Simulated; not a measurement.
## ZnS: single-point calculation

The run: single-point calculation of ZnS (F-43m, 2 atoms in the cell). Method and program: DFT LDA, scalar-relativistic, plane waves, PAW, no spin polarisation.

Figures and captions count atoms from 1; the log counts them from 0 in places.

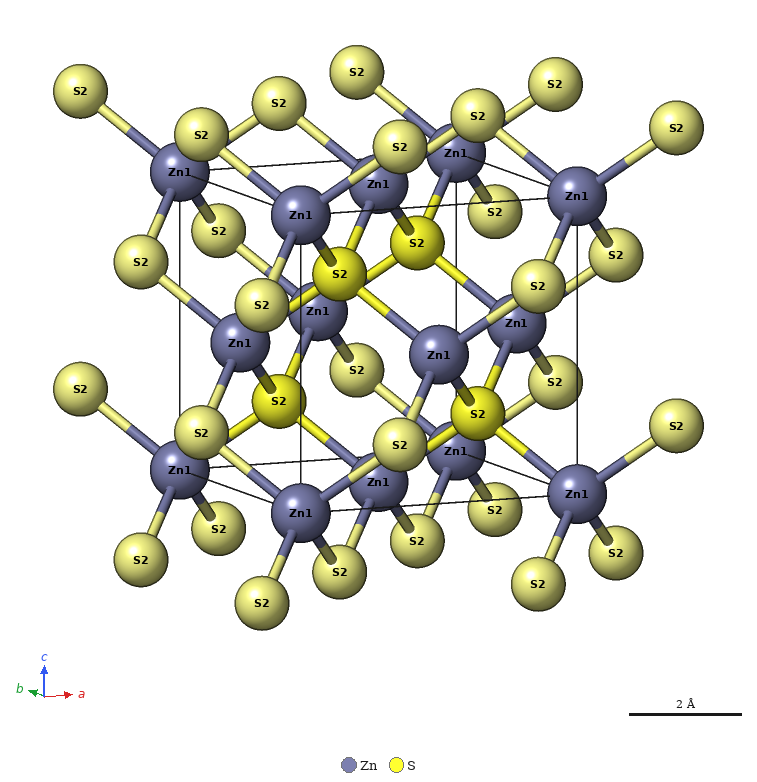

**Figure 1.** The structure (ball-and-stick view of the cell 4 times as large as that of the calculation, set on its symmetry axes, seen slightly off an axis; neighbours outside the cell are drawn fainter; atoms are numbered from 1 in the order of the input). An atom can appear more than once, as a periodic image. Near neighbours in the periodic cell (some may lie outside the picture): Zn has 4 S at 2.34 Å; S has 4 Zn at 2.34 Å.

**Input file**
```yaml
crystal:
  lattice:
    - [0.0, 2.7023664621, 2.7023664621]
    - [2.7023664621, 0.0, 2.7023664621]
    - [2.7023664621, 2.7023664621, 0.0]
  atoms:
    - { symbol: Zn, position: [0.0, 0.0, 0.0] }
    - { symbol: S, position: [0.25, 0.25, 0.25] }
basis:
  ecutwfc: 420
kpoints:
  mp_grid: { grid: [6, 6, 6] }
hamiltonian:
  xc: lda
scf:
  occupations: { method: gaussian, width: 0.05 }
output:
  forces: true
  stress: true
  eigenvalues: true
```

Launch command:
```bash
dft run input.yaml --threads 4 --pin off --max-ram 12288MiB --backend cpu --events-out ev --progress --plain --runs-dir out
```

**The program's output**
```
Engine: dft, x86_64-unknown-linux-gnu
Pseudopotentials: kind: paw
Pseudopotential: Zn, paw, valence charge 12, recommended cutoff 420 eV (normal), Zn.paw
Pseudopotential: S, paw, valence charge 6, recommended cutoff 420 eV (normal), S.paw
Functional definition: SPW92
  exchange = slater_x
  correlation = pw_c
Crystal: 2 atoms, lattice volume = 39.470 Å³
Basis set: ecut = 420 eV, 749 PW (Γ)
Bands: 13, of which v1, the nominal top of the filled ones, is band 9 counted from 1 (8 counted from 0)
Symmetry: 24 space group operations
Space group: F-43m (ITA 216), of the structure as read, at distance tolerance 3.4e-5 Å
k-points: 16 of 216 (time reversal used)
Non-local potential: Zn, projectors of the file, l = 0: 2, l = 1: 2, l = 2: 3, l = 3: 1
Non-local potential: S, projectors of the file, l = 0: 2, l = 1: 2, l = 2: 2
PAW form: soft (Blöchl's): semilocal exchange-correlation on the pseudo side does not see the compensation charge
PAW frozen core: Zn, regenerated for the run's functional, and the local potential with it (the file was generated under x = pbe(κ = 0.804, μ = 0.2195149727645171), c = pbe(β = 0.06672455060314922))
PAW frozen core: S, regenerated for the run's functional, and the local potential with it (the file was generated under x = pbe(κ = 0.804, μ = 0.2195149727645171), c = pbe(β = 0.06672455060314922))
PAW one-centre angular grid: Zn, 590 points (default); XC on 64 Gauss nodes
PAW one-centre angular grid: S, 110 points (default); XC on 64 Gauss nodes
Initial density: superposition of atomic densities (neutral atoms: chi_scale 0, normalization atom), corrected by the library's trained network
Initial wavefunctions: pseudopotential atomic-orbital guess
Functional: x = slater, c = lda
SCF iter   1: F=—  HF=-4117.406704 eV  |F-HF|=—  |Δ(HF+E_count)|=         —  Δρ=7.03e-3  dr2=1.88e-2  ethr=1.77e-3  ⟨swp⟩=5.0  Hψ=1191  notcnv=0
preconditioner: auto → none  [insulator: Δε(μ)=1.782 eV  Ē_g=12.113 eV  σ=0.050 eV  W_gap=1.00  n_scr=14 (ndim 8)  ℏωp=25.1 eV  f_vac=0.029  D(μ)=0.00/eV (n_scr^D=0)  ε∞_Penn≈5.3]
SCF iter   2: F=—  HF=-4117.400920 eV  |F-HF|=—  |Δ(HF+E_count)|=   5.78e-3  Δρ=2.35e-3  dr2=1.03e-3  ethr=1.04e-4  ⟨swp⟩=2.9  Hψ=536  notcnv=0
SCF iter   3: F=—  HF=-4117.400631 eV  |F-HF|=—  |Δ(HF+E_count)|=   2.90e-4  Δρ=1.11e-3  dr2=2.25e-4  ethr=5.72e-6  ⟨swp⟩=2.1  Hψ=351  notcnv=0
SCF iter   4: F=—  HF=-4117.400599 eV  |F-HF|=—  |Δ(HF+E_count)|=   3.13e-5  Δρ=4.03e-4  dr2=4.26e-5  ethr=1.25e-6  ⟨swp⟩=2.3  Hψ=333  notcnv=0
SCF iter   5: F=—  HF=-4117.400574 eV  |F-HF|=—  |Δ(HF+E_count)|=   2.49e-5  Δρ=3.32e-5  dr2=4.89e-7  ethr=2.36e-7  ⟨swp⟩=2.0  Hψ=336  notcnv=0
SCF iter   6: F=-4117.400574 eV  HF=-4117.400574 eV  |F-HF|=1.84e-8  |Δ(HF+E_count)|=   1.66e-7  Δρ=9.78e-6  dr2=1.95e-8  ethr=5.56e-10  ⟨swp⟩=5.2  Hψ=1038  notcnv=0
SCF 1 converged in 6 iterations: F = -4117.400574 eV  dr2 = 1.95e-8
  greatest PAW one-centre occupation: 0.984 electrons in one spin orbital (limit 2), on the Zn atom at site 0 (counted from 0), in its partial waves of l = 2
```

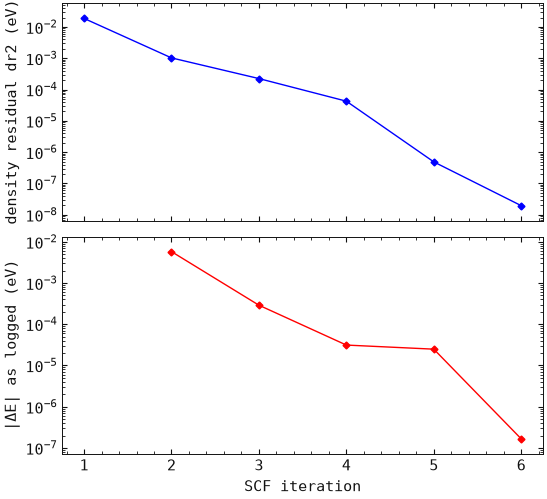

**Figure 2.** Convergence of the self-consistent field: density residual dr2 and size of the energy change against the SCF iteration. The residual falls at every step.

```
SCF converged after 6 iterations
Free energy (F): -4117.400574 eV
Harris-Foulkes:  -4117.400574 eV  (|F-HF|=1.84e-8)
Internal energy: -4117.400574 eV  (E = F + TS)
E sigma→0 (E₀):  -4117.400574 eV
Fermi energy:    6.432180 eV
--- Per-component energies (eV) ---
  E_band       = -1.800340
  E_kinetic    = 238.593312
  E_local      = -2046.158901  (includes V_loc(G=0)·N_el)
  E_nonlocal   = 646.384629
  E_hartree    = 852.246925
  E_xc         = -231.591195
  E_vxc        = -141.049127  (∫ρ·V_xc dr)
  E_paw        = -2325.375997  (= ΣΔE_a)
  E_vpaw       = -404.067879  (= ΣTr[D̂ρ^β])
  E_aug_tail   = -0.000360  (compensation charges beyond the density's cutoff)
  E_ewald      = -1253.209326
  E_core_change = 1.710339  (= ΣΔE_core)
  E_smearing   = -0.000000  (= −TS)
  E_closure    = 0.000000  (closes the sum)
  Σ components = -4117.400574   (vs F -4117.400574, Δ=0.00e0)
--- Forces (eV/Å), atoms counted from 1 ---
  atom   1  Zn     0.00000000    -0.00000000    -0.00000000
  atom   2  S     -0.00000000     0.00000000     0.00000000
  max |Σ_I F_I| component: 4.63e-17 eV/Å
--- Stress (GPa, compression-positive) ---
       -4.560440      -0.000000      -0.000000
        0.000000      -4.560440       0.000000
       -0.000000       0.000000      -4.560440
  P = ⅓ Tr σ = -4.5604 GPa (-45.604 kbar)
--- Band table (eV; the first three rows and the last of 16) ---
  k-point 0: bands = ["-7.6200", "-0.9810", "-0.9810", "-0.9810", "-0.4992", "-0.4992", "5.5042", "5.5042", "5.5042", "7.3587", "11.7229", "11.7229", "11.7229"]
  k-point 1: bands = ["-7.4131", "-0.9737", "-0.9464", "-0.9464", "-0.5012", "-0.5012", "3.7576", "5.2537", "5.2537", "8.5090", "11.6806", "12.1254", "12.1254"]
  k-point 2: bands = ["-6.9424", "-0.8892", "-0.8892", "-0.8147", "-0.4878", "-0.4878", "1.5233", "4.8211", "4.8211", "8.7176", "12.3750", "12.3750", "13.1055"]
  k-point 15: bands = ["-6.3444", "-0.8893", "-0.6972", "-0.6088", "-0.4761", "-0.1358", "0.8297", "2.8337", "2.8561", "10.1523", "10.6836", "14.2995", "14.3084"]
```

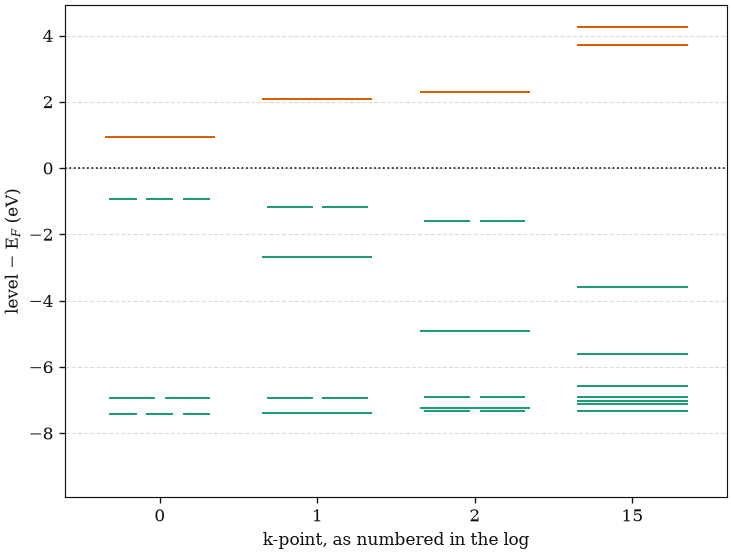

**Figure 3.** Kohn–Sham levels near the Fermi level (dotted) at the few k-points that the log prints; levels within 0.02 eV of each other stand side by side. Among these points the highest filled and lowest empty levels are 1.85 eV apart, which is the gap on the mesh.

**Key numbers**

```csv
quantity,value
outcome,converged
space group (tolerance 0.01 Å),F-43m (216)
electrons treated,18
free energy,−4117.4006 eV
Fermi energy,6.432 eV
gap on the k-point mesh,1.85 eV
pressure,−4.56 GPa
largest force (length of the vector),under 0.001 eV/Å
hardware,"4 threads of Intel Xeon (Sapphire Rapids), 64 GiB of memory available, shared host"
wall time,0.56 s (CPU time 1.4 s)
peak memory,0.36 GiB
```
